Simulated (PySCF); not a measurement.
**EPR calculation, with input and output: C₄H₉O₃Si**

- system: C₄H₉O₃Si, multiplicity 2
- method: UKS B3LYP, pcH-1 on C H O Si, non-relativistic, mean-field spin-orbit, GIAO (PySCF 2.14.0)

It belongs to a series of runs on one base structure; here: H removed from sp3 C.

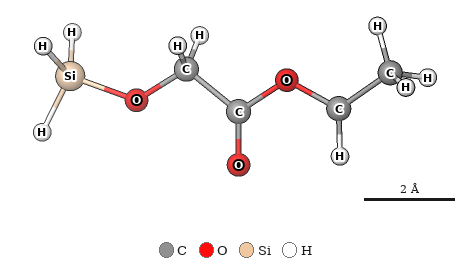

**Figure 1.** The input geometry (ball-and-stick view, seen at a tilt). Bond lengths as drawn: C–C 1.47 to 1.52 Å, C–H 1.08 to 1.10 Å, C–O 1.20 to 1.38 Å, H–Si 1.45 to 1.47 Å and O–Si 1.62 Å.

## The input
```
{"job": {"kind": "epr", "basis": "pcH-1"}, "charge": 0, "multiplicity": 2}
C      3.644800    -0.374664    -0.168256
C      2.296374    -0.719070    -0.652003
O      1.237582    -0.128776    -0.060916
C     -0.018310    -0.419484    -0.477001
O     -0.265356    -1.191635    -1.367886
C     -1.019294     0.372602     0.349049
O     -2.308285     0.092484    -0.059702
Si    -3.719139     0.668228     0.493208
H      4.253362     0.046137    -0.972407
H      4.169206    -1.262707     0.193147
H      3.572207     0.349193     0.638792
H      2.104208    -1.414386    -1.451676
H     -0.790750     1.441979     0.234370
H     -0.874849     0.114994     1.408225
H     -4.622767    -0.048058    -0.385328
H     -3.777495     2.128454     0.356563
H     -3.888491     0.356740     1.917539
```

The first line tells a small driver script what to run in PySCF; the rest is the geometry in Å.

Machine: 1 CPU thread, shared host.

Command:
```bash
OMP_NUM_THREADS=1 python <driver script> task.json out
```

## Log
```
UKS, coarse grid
  cycle   1  E = -672.76316154  |g| = 8.37e-01
  cycle   2  E = -671.97813391  |g| = 1.66e+00
  cycle   3  E = -672.98270463  |g| = 2.71e-01
  cycle   4  E = -673.00598669  |g| = 1.19e-01
  cycle   5  E = -673.01042254  |g| = 2.36e-02
  cycle   6  E = -673.01065565  |g| = 6.95e-03
  cycle   7  E = -673.01067846  |g| = 1.94e-03
  cycle   8  E = -673.01067987  |g| = 1.34e-03
  cycle   9  E = -673.01068136  |g| = 4.39e-04
UKS, final grid
  cycle   1  E = -673.01068420  |g| = 7.20e-04
  cycle   2  E = -673.01068383  |g| = 1.30e-03
  cycle   3  E = -673.01068440  |g| = 1.49e-04
  cycle   4  E = -673.01068440  |g| = 4.88e-05
  cycle   5  E = -673.01068441  |g| = 3.33e-05
  cycle   6  E = -673.01068441  |g| = 5.14e-06
E = -673.01068441 Eh   <S^2> = 0.7540 (exact 0.7500)
g shifts (ppm)      1          2          3
  rmc          -174       -174       -174
  gc             -2         44         36
  oz_so         -25        556       1407
  total        -201        427       1269
hyperfine (MHz)  atom isotope    a_iso     a_fc   dipolar eigenvalues
    0   13C     -33.71     -33.73     -2.18      0.76      1.42
    1   13C      91.35      91.43    -81.77    -79.28    161.04
    2   17O      -5.82      -5.87    -27.29     12.73     14.56
    3   13C       5.26       5.29     -5.85     -3.31      9.16
    4   17O      -2.92      -2.92    -15.54      7.24      8.30
    5   13C      -4.70      -4.70     -0.70      0.09      0.62
    6   17O       0.47       0.47     -0.13     -0.01      0.14
    7  29Si       0.25       0.25     -0.09      0.03      0.06
    8    1H     106.81     106.81     -5.04     -3.76      8.80
    9    1H     107.52     107.52     -5.05     -3.76      8.81
   10    1H       2.77       2.76     -4.58     -3.74      8.33
   11    1H     -66.57     -66.59    -36.58     -0.53     37.10
   12    1H       9.95       9.95     -1.76     -1.34      3.10
   13    1H       9.96       9.96     -1.76     -1.33      3.09
   14    1H      -0.03      -0.03     -0.27     -0.27      0.55
   15    1H      -0.04      -0.04     -0.29     -0.29      0.59
   16    1H      -0.04      -0.04     -0.29     -0.29      0.59
```

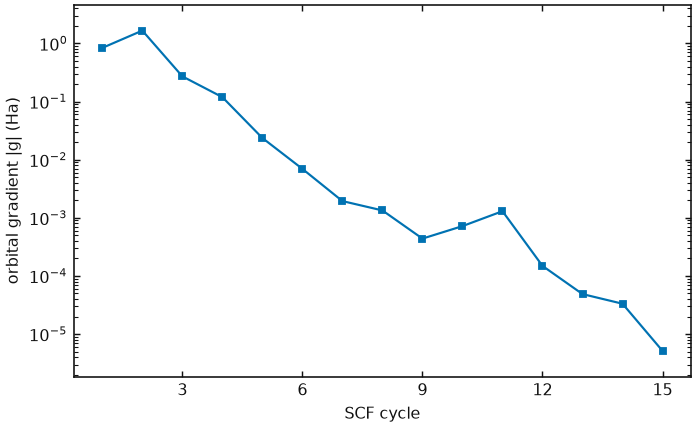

**Figure 2.** Convergence of the self-consistent field: orbital gradient |g| against the SCF cycle. All cycles printed in the log are drawn one after another.

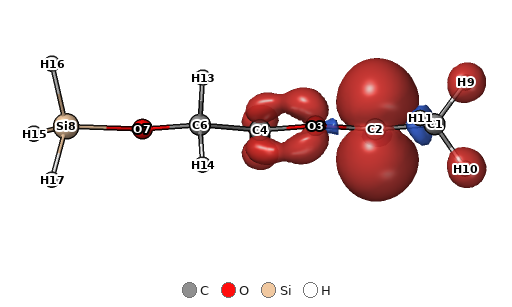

**Figure 3.** Isosurfaces of the spin density (α minus β) at +0.03 (red) and −0.03 e/Å³ (blue), seen from the side. The unpaired spin (1 electron) lies mostly on C2 (about 0.6) and O3 (about 0.1), in electrons by Hirshfeld's partition.

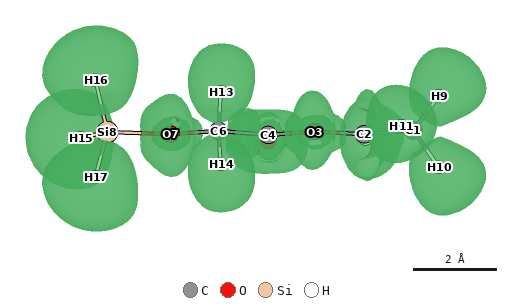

**Figure 4.** Isosurface of the electron localisation function at 0.75 (green), seen from the side. Only the valence region is drawn (cores and ρ < 0.01 e/Å³ removed). Values along some short contacts: C–O (1.20 Å): the ELF peaks at about 0.85 between the atoms; a double or triple bond.

## Results in brief

| quantity | value |
| --- | --- |
| outcome | converged |
| total energy | −673.010684 hartree |
| ⟨S²⟩ | 0.754 |
| isotropic g | 2.0028 |
| wall time | 98 s |
| peak memory | 1.1 GiB |

Hardware: one thread of Arm Neoverse V2. The machine was shared with other jobs.
